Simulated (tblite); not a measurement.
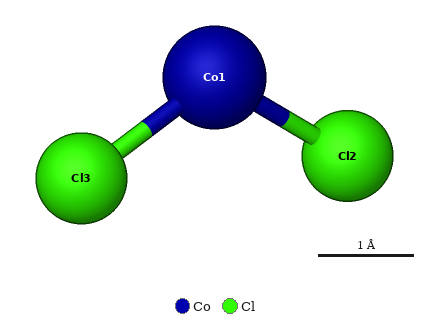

Fig. 1: The input geometry (ball-and-stick view, seen at a tilt; atoms are numbered from 1 in the order of the input). Sticks mark near contacts.

**Frequency calculation of CoCl₂ (charge +1)**

System: CoCl₂, charge +1, multiplicity 3.
Method: GFN2-xTB harmonic vibrations, gas phase (tblite 0.8.0).

Output:
```
mode    cm-1     km/mol
  1     113.5      1.07
  2     435.4      4.16
  3     507.1      4.18
ZPE 6.316  H(298)-E 19.395  G(298)-E -69.585 kJ/mol  S 298.44 J/(mol K)
```

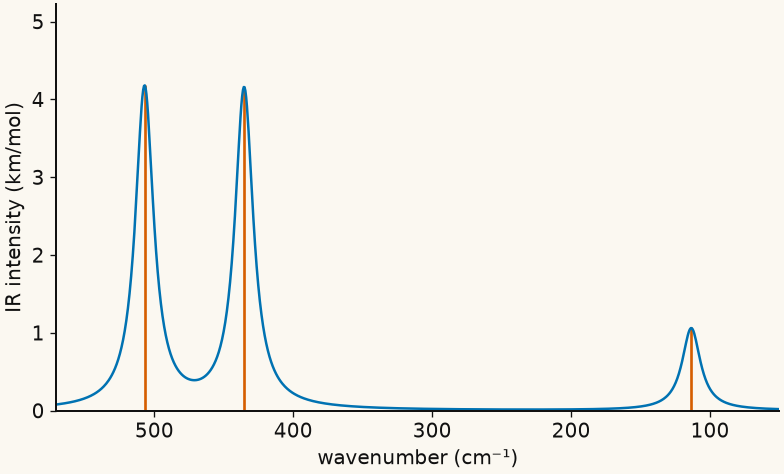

Fig. 2: Harmonic infrared spectrum, unscaled: sticks (degenerate modes added up, dark ones marked on the axis) with a Lorentzian envelope of 16 cm⁻¹ full width, scaled to the tallest stick. 3 modes from 114 to 507 cm⁻¹, none imaginary. The strongest line is at 507 cm⁻¹ (4.2 km/mol). All modes, in cm⁻¹ (km/mol): 114 (1.1), 435 (4.2), 507 (4.2).

This output came from the following input.

Input file:
```
{"job": {"kind": "ir", "xc": "GFN2-xTB", "basis": "xTB"}, "charge": 1, "multiplicity": 3}
Co     0.531987    -0.262641    -0.005261
Cl    -0.357991     0.160937     1.622599
Cl    -0.281120     0.168404    -1.670939
```

The first line tells a small driver script what to run in tblite; the rest is the geometry in Å.

Launched with:
```bash
OMP_NUM_THREADS=1 python <driver script> task.json out
```

Key numbers:

```json
{"quantity": "outcome", "value": "converged"}
{"quantity": "total energy", "value": "−333.1325 eV"}
{"quantity": "zero-point energy", "value": "1.5100 kcal/mol"}
{"quantity": "hardware", "value": "1 CPU thread, shared host"}
{"quantity": "peak memory", "value": "0.37 GiB"}
```

Run time: the GFN2-xTB harmonic vibrations run behind this (3 atoms in its input) took 0.07 s on one thread of Arm Neoverse V1. The machine was shared with other jobs.
